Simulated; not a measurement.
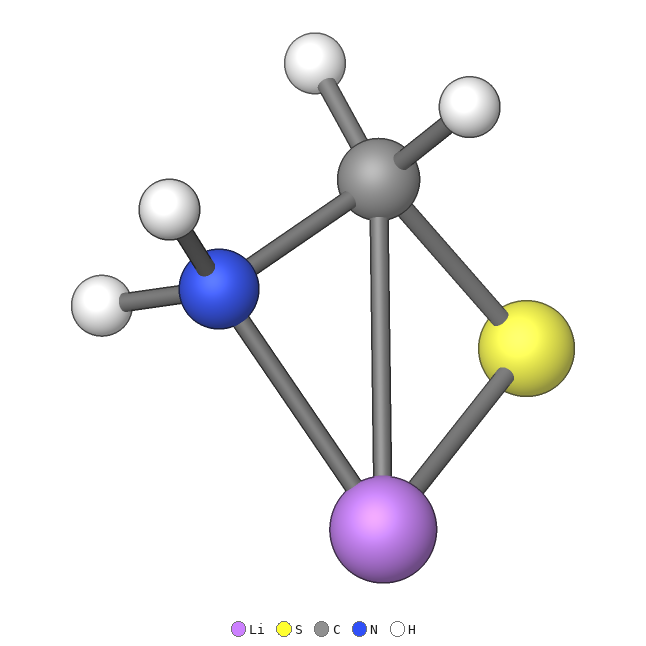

Computed geometry: PBE0-D4/def2-TZVP optimisation. No frequency run is at hand to confirm it as a minimum. Properties computed with RKS PBE0-D4/def2-TZVPP.

> What is the dispersion correction?

−11.7 kJ/mol.

> What is the HOMO–LUMO gap?

4.41 eV.

> Estimate the HOMO energy (Kohn–Sham orbital).

−5.09 eV.

Time and hardware: a run of the PBE0-D4/def2-TZVPP calculation behind this (8 atoms in its input) needed 2.5 s of wall time on 2 threads of Arm Neoverse V2. The host was shared with other jobs. The program was a development build.
